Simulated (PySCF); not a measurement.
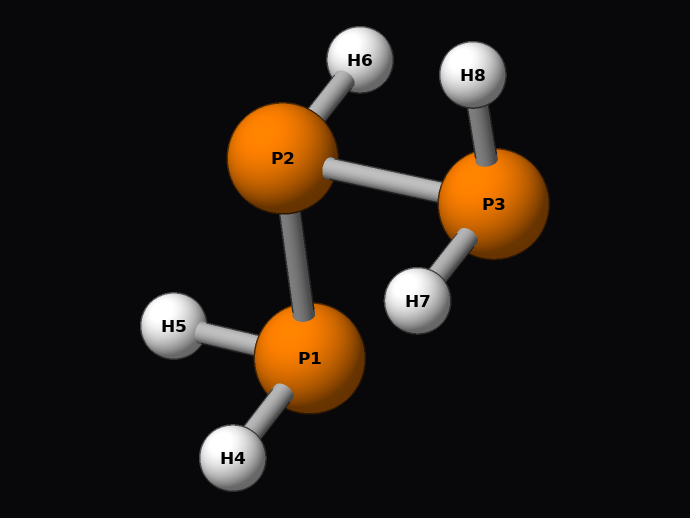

The questions are on IAO charges. The geometry was computed by an optimisation with PBE0-D3(BJ)/def2-SVP. No frequency run is at hand to confirm it as a minimum. Method: PBE0/pcSseg-1 in chloroform (IEF-PCM) (PySCF 2.14.0).

Give the IAO charges atom by atom.

```csv
atom,value (e)
P1,−0.01
P2,−0.01
P3,−0.01
H4,0.00
H5,0.01
H6,0.00
H7,0.00
H8,0.01
```

Timing: the PBE0/pcSseg-1 NMR shielding run behind this (8 atoms in its input) took 4.8 s of wall time on one thread of Intel Xeon 6975P-C, with a peak memory of 0.46 GiB. The host was shared with other jobs.
